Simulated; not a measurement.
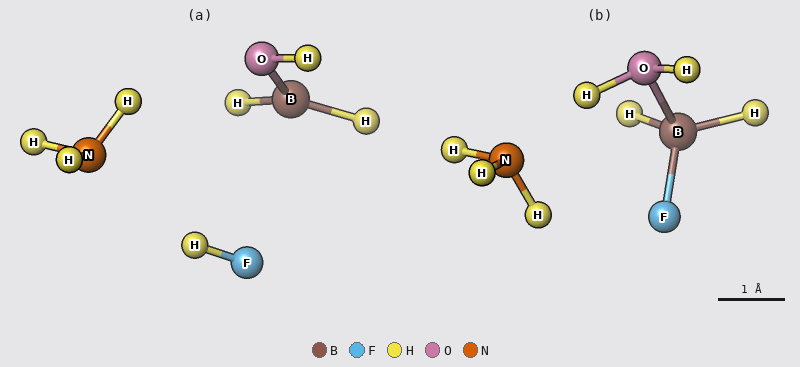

The structure of BNH₇OF before (left) and after (right) a relaxation, at one scale.

The picture is a ball-and-stick view, seen at a tilt.

The run was meant to prepare an end point of a later path (reaction) calculation, from a guessed geometry; whether the relaxed structure still is that end point isn't judged here.

All numbers below come from UKS B3LYP/def2-SVP. (collinear spin; force threshold 0.03 eV/Å; at most 50 steps)

> Describe what moved and what it gained.

The atom that moves furthest after the best rigid fit is an H atom (1.07 Å). By element the largest moves are H 1.07 Å, F 0.77 Å, B 0.54 Å, O 0.32 Å, N 0.30 Å. Near-neighbour distances that change, for instance: B–F 2.706 → 1.411 Å, H–N 2.302 → 1.025 Å, F–H 0.917 → 2.166 Å, H–O 2.270 → 1.037 Å. New bonds form: B–F (2.71 → 1.41 Å), H–N (2.30 → 1.03 Å), H–O (2.27 → 1.04 Å). Bonds break: F–H (0.92 → 2.17 Å), H–N (1.02 → 1.60 Å). Bond angles that change, for instance: H–B–O 119.5° → 103.5°, H–B–O 115.9° → 103.7°, H–B–H 124.4° → 117.4°. Over 22 accepted moves (26 points after the start) the energy falls by 87.3 kJ/mol. The largest force component goes from 2.1 to 0.029 eV/Å. The line search rejected the trial steps at points 3, 11, 14, 23 of the run, counted from 0. The run took 82 s on 2 threads of Arm Neoverse V1, on a shared host, peak memory 0.23 GiB.
